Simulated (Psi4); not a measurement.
## Single-point calculation, with input and output: SnS

- system: SnS, SMILES [S][Sn]
- method: B3LYP/def2-TZVPP, RKS, core potentials def2 (Psi4 1.11)

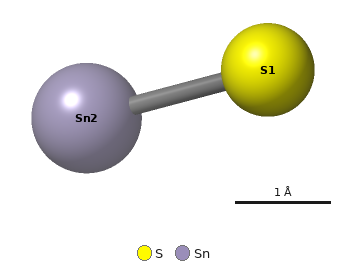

*The structure (ball-and-stick view, seen at a tilt; atoms are numbered from 1 in the order of the input). Sticks mark near contacts.*

Bond lengths as drawn: S–Sn 2.21 Å.

### Input file (calc.py)
```python
import psi4

psi4.set_memory(1600000000)
psi4.set_num_threads(1)
psi4.set_output_file('output.dat', False)

m = psi4.geometry("""
0 1
S      0.000000     0.000000     0.000000
Sn     0.000000     0.000000     2.209026
symmetry c1
""")

psi4.set_options({
    'basis': 'def2-TZVPP',
    'reference': 'rks',
    'scf_type': 'df',
    'scf_initial_accelerator': 'ediis',
})

E = psi4.energy("B3LYP", molecule=m)
print('E =', round(E, 9))
for k, v in sorted(psi4.core.scalar_variables().items()):
    print(f'{k:45s} {v:18.10f}')
```

Run as:
```bash
python calc.py
```

### Log
```
Psi4 1.11 release

   => Loading Basis Set <=

    Name: DEF2-TZVPP
    Role: ORBITAL
    Keyword: BASIS

    !!!  WARNING: ECP capability is in beta. Please check occupations closely.  !!!

         ---------------------------------------------------------
                                   SCF
                              RKS Reference
                        1 Threads,   1525 MiB Core
         ---------------------------------------------------------

  ==> Geometry <==

    Molecular point group: c1
    Full point group: C_inf_v

    Geometry (in Angstrom), charge = 0, multiplicity = 1:

       Center              X                  Y                   Z               Mass
    ------------   -----------------  -----------------  -----------------  -----------------
         S            0.000000000000     0.000000000000    -1.743989129739    31.972071174400
         SN           0.000000000000     0.000000000000     0.465036870261   119.902201630000

  Running in c1 symmetry.

  Rotational constants: A = ************  B =      0.13686  C =      0.13686 [cm^-1]
  Rotational constants: A = ************  B =   4103.00293  C =   4103.00293 [MHz]
  Nuclear repulsion =   84.322401889267027

  Charge       = 0
  Multiplicity = 1
  Electrons    = 38
  Nalpha       = 19
  Nbeta        = 19

  ==> Algorithm <==

  SCF Algorithm Type is DF.
  DIIS enabled.
  MOM disabled.
  Fractional occupation disabled.
  Guess Type is SAD.
  Energy threshold   = 1.00e-06
  Density threshold  = 1.00e-06
  Integral threshold = 1.00e-12

  ==> Primary Basis <==

  Basis Set: DEF2-TZVPP
    Blend: DEF2-TZVPP
    Number of shells: 30
    Number of basis functions: 92
    Number of Cartesian functions: 107
    Spherical Harmonics?: true
    Max angular momentum: 3

  Core potential: DEF2-TZVPP
    Number of shells: 4
    Number of ECP primitives: 18
    Number of ECP core electrons: 28
    Max angular momentum: 3

  ==> DFT Potential <==

   => LibXC <=

    Version 7.1.2

   => Composite Functional: B3LYP <=

    B3LYP Hyb-GGA Exchange-Correlation Functional

    Deriv               =              1
    GGA                 =           TRUE
    Meta                =          FALSE

    Exchange Hybrid     =           TRUE
    MP2 Hybrid          =          FALSE

   => Exchange Functionals <=

    0.0800   Slater exchange
    0.7200         Becke 88

   => Exact (HF) Exchange <=

    0.2000               HF

   => Correlation Functionals <=

    0.1900   Vosko, Wilk & Nusair (VWN5_RPA)
    0.8100   Lee, Yang & Parr

   => LibXC Density Thresholds  <==

    XC_HYB_GGA_XC_B3LYP:  1.00E-15

   => Molecular Quadrature <=

    Radial Scheme          =       TREUTLER
    Pruning Scheme         =           NONE
    Nuclear Scheme         =       TREUTLER

    Blocking Scheme        =         OCTREE
    BS radius alpha        =              1
    Pruning alpha          =              1
    Radial Points          =             75
    Spherical Points       =            302
    Total Points           =          42765
    Total Blocks           =            413
    Max Points             =            255
    Max Functions          =             91
    Weights Tolerance      =       1.00E-15

   => Loading Basis Set <=

    Name: (DEF2-TZVPP AUX)
    Role: JKFIT
    Keyword: DF_BASIS_SCF

  ==> Integral Setup <==

  DFHelper Memory: AOs need 0.025 GiB; user supplied 1.027 GiB.
  SCF_SUBTYPE=INCORE selected. In-core MEM_DF algorithm will be used.
  Using in-core AOs.

  ==> MemDFJK: Density-Fitted J/K Matrices <==

    J tasked:                   Yes
    K tasked:                   Yes
    wK tasked:                   No
    Memory [MiB]:              1051
    Algorithm:                 Core
    Schwarz Cutoff:           1E-12
    Mask sparsity (%):       1.5359
    Fitting Condition:        1E-10

   => Auxiliary Basis Set <=

  Basis Set: (DEF2-TZVPP AUX)
    Blend: DEF2-UNIVERSAL-JKFIT
    Number of shells: 84
    Number of basis functions: 346
    Number of Cartesian functions: 464
    Spherical Harmonics?: true
    Max angular momentum: 5

  Cached 100.0% of DFT collocation blocks in 0.091 [GiB].

  Minimum eigenvalue in the overlap matrix is 3.8933756279E-03.
  Reciprocal condition number of the overlap matrix is 9.6758464808E-04.
    Using symmetric orthogonalization.

  ==> Pre-Iterations <==

  SCF Guess: Superposition of Atomic Densities via on-the-fly atomic UHF (no occupation information).

 WARNING: Atomic UHF is not converging! Try casting from a smaller basis or call Rob at CCMST.
   -------------------------
    Irrep   Nso     Nmo
   -------------------------
     A         92      92
   -------------------------
    Total      92      92
   -------------------------

  ==> Iterations <==

                           Total Energy        Delta E     RMS |[F,P]|

   @DF-RKS iter SAD:  -611.30135309729940   -6.11301e+02   0.00000e+00
   @DF-RKS iter   1:  -612.40564298537504   -1.10429e+00   8.34126e-03 EDIIS/DIIS
   @DF-RKS iter   2:  -612.23573108634753    1.69912e-01   1.02494e-02 EDIIS/DIIS
   @DF-RKS iter   3:  -612.55187638750988   -3.16145e-01   3.75910e-03 EDIIS/DIIS
   @DF-RKS iter   4:  -612.63809021885061   -8.62138e-02   1.00857e-03 EDIIS/DIIS
   @DF-RKS iter   5:  -612.64247321497180   -4.38300e-03   1.86304e-04 EDIIS/DIIS
   @DF-RKS iter   6:  -612.64250867484725   -3.54599e-05   8.27628e-05 DIIS
   @DF-RKS iter   7:  -612.64255738487941   -4.87100e-05   5.83356e-06 DIIS
   @DF-RKS iter   8:  -612.64255746976926   -8.48898e-08   2.28912e-06 DIIS
   @DF-RKS iter   9:  -612.64255749594736   -2.61781e-08   4.72526e-07 DIIS
  Energy and wave function converged.

  ==> Post-Iterations <==

   Electrons on quadrature grid:
      Ntotal   =   38.0000003046 ; deviation = 3.046e-07

    Orbital Energies [Eh]
    ---------------------

    Doubly Occupied:

       1A    -88.830828     2A     -7.907482     3A     -5.866645
       4A     -5.866514     5A     -5.866514     6A     -5.118308
       7A     -3.461024     8A     -3.461024     9A     -3.451377
      10A     -1.043319    11A     -1.043317    12A     -1.039514
      13A     -1.035535    14A     -1.035535    15A     -0.667806
      16A     -0.433650    17A     -0.265082    18A     -0.260778
      19A     -0.260778

    Virtual:

      20A     -0.098792    21A     -0.098792    22A      0.005736
      23A      0.092906    24A      0.092906    25A      0.126805
      26A      0.142082    27A      0.157223    28A      0.157223
      29A      0.197307    30A      0.199893    31A      0.199893
      32A      0.317138    33A      0.317138    34A      0.366933
      35A      0.383311    36A      0.383313    37A      0.471732
      38A      0.475474    39A      0.475474    40A      0.678133
      41A      0.678133    42A      0.711714    43A      0.711714
      44A      0.742296    45A      0.742297    46A      0.747861
      47A      0.842184    48A      0.931862    49A      0.931862
      50A      0.961904    51A      1.077553    52A      1.077554
      53A      1.084710    54A      1.084710    55A      1.275994
      56A      1.474403    57A      1.474407    58A      1.544359
      59A      1.544359    60A      1.603590    61A      1.683963
      62A      1.683963    63A      1.721113    64A      1.721114
      65A      1.837198    66A      1.837198    67A      1.839314
      68A      2.031037    69A      2.031037    70A      2.229399
      71A      2.229553    72A      2.229553    73A      2.278156
      74A      2.278156    75A      2.370027    76A      2.370027
      77A      2.634095    78A      3.302734    79A      6.696660
      80A      6.696806    81A      6.775357    82A      6.775357
      83A      6.812185    84A      8.846623    85A      8.846623
      86A      9.131917    87A     18.371766    88A     36.043081
      89A     36.708238    90A     36.708238    91A     37.006347
      92A    112.763481

    Final Occupation by Irrep:
              A
    DOCC [    19 ]
    NA   [    19 ]
    NB   [    19 ]

  @DF-RKS Final Energy:  -612.64255749594736

   => Energetics <=

    Nuclear Repulsion Energy =             84.3224018892670273
    One-Electron Energy =               -1095.0235457457620214
    Two-Electron Energy =                 433.4675536604247554
    DFT Exchange-Correlation Energy =     -35.4089672998770553
    Empirical Dispersion Energy =           0.0000000000000000
    VV10 Nonlocal Energy =                  0.0000000000000000
    Total Energy =                       -612.6425574959473579

Computation Completed

Properties will be evaluated at   0.000000,   0.000000,   0.000000 [a0]

Properties computed using the SCF density matrix

 Multipole Moments:

 ------------------------------------------------------------------------------------
     Multipole            Electronic (a.u.)      Nuclear  (a.u.)        Total (a.u.)
 ------------------------------------------------------------------------------------

 L = 1.  Multiply by 2.5417464519 to convert [e a0] to [Debye]
 Dipole X            :         -0.0000047            0.0000000           -0.0000047
 Dipole Y            :          0.0000036            0.0000000            0.0000036
 Dipole Z            :         34.7172513          -33.3971580            1.3200933
 Magnitude           :                                                    1.3200933

 ------------------------------------------------------------------------------------

	total time  =          3 seconds =       0.05 minutes
```

### Standard output
```
E = -612.642557496
CURRENT ENERGY                                   -612.6425574959
CURRENT REFERENCE ENERGY                         -612.6425574959
DD SOLVATION ENERGY                                 0.0000000000
DFT FUNCTIONAL TOTAL ENERGY                      -612.6425574959
DFT TOTAL ENERGY                                 -612.6425574959
DFT VV10 ENERGY                                     0.0000000000
DFT XC ENERGY                                     -35.4089672999
GRID ELECTRONS ALPHA                               19.0000001523
GRID ELECTRONS BETA                                19.0000001523
GRID ELECTRONS TOTAL                               38.0000003046
NUCLEAR REPULSION ENERGY                           84.3224018893
ONE-ELECTRON ENERGY                             -1095.0235457458
PCM POLARIZATION ENERGY                             0.0000000000
PE ENERGY                                           0.0000000000
SCF ITERATION ENERGY                             -612.6425574959
SCF ITERATIONS                                      9.0000000000
SCF TOTAL ENERGY                                 -612.6425574959
TWO-ELECTRON ENERGY                               433.4675536604
XC GRID RADIAL POINTS                              75.0000000000
XC GRID SPHERICAL POINTS                          302.0000000000
XC GRID TOTAL POINTS                            42765.0000000000
```

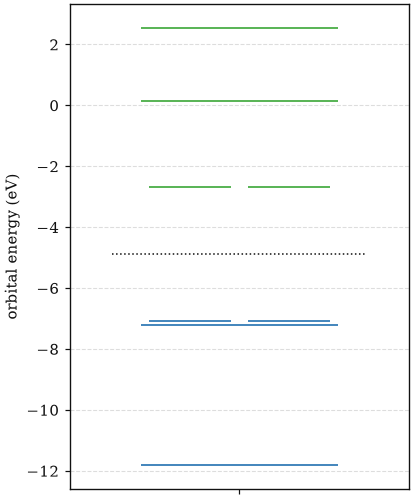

*Orbital energies near the frontier; the dotted line parts filled from empty levels, and levels within 0.02 eV of each other stand side by side.*

Highest filled −7.10 eV, lowest empty −2.69 eV, 4.41 eV apart.

### Results in brief

```json
{"quantity": "outcome", "value": "converged"}
{"quantity": "total energy", "value": "−612.642557 hartree"}
{"quantity": "basis functions", "value": "92"}
{"quantity": "HOMO", "value": "−7.10 eV"}
{"quantity": "LUMO", "value": "−2.69 eV"}
{"quantity": "dipole moment", "value": "3.36 D"}
{"quantity": "hardware", "value": "1 thread of Intel Xeon @ 2.50GHz (Skylake/Cascade Lake), 64 GiB of memory available, shared host"}
{"quantity": "wall time", "value": "4.2 s"}
{"quantity": "peak memory", "value": "0.32 GiB"}
```
